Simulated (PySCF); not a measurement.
```xyz
11
charge 0, multiplicity 1
C    -1.4248    0.1722   -0.0270
N     0.0065    0.0079    0.0087
C     0.9519    0.7246   -0.6623
N     2.1466    0.2645   -0.4036
N     2.0061   -0.7809    0.4521
C     0.7304   -0.9257    0.6889
H    -1.6861    1.2378    0.0324
H    -1.8548   -0.2502   -0.9479
H    -1.8709   -0.3393    0.8356
H     0.7160    1.5639   -1.3158
H     0.2792   -1.6748    1.3389
```

Describe the molecule in this file.

The molecule is C₃H₅N₃. Its SMILES string is `Cn1cnnc1`. Independent rings (smallest set): 1 of 5 members, 1 of them aromatic. Coordination: 1 C tetrahedral; 1 N trigonal planar; 2 C trigonal planar; 2 N bent.

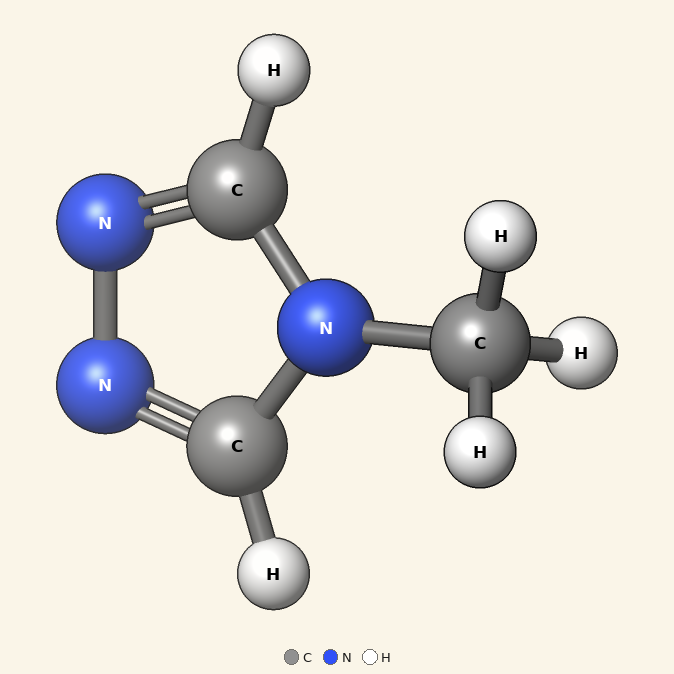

Simulated data, not a measurement (program: PySCF).

The PySCF run behind this (11 atoms in its input) took 30 s of wall time on one thread (processor not recorded).
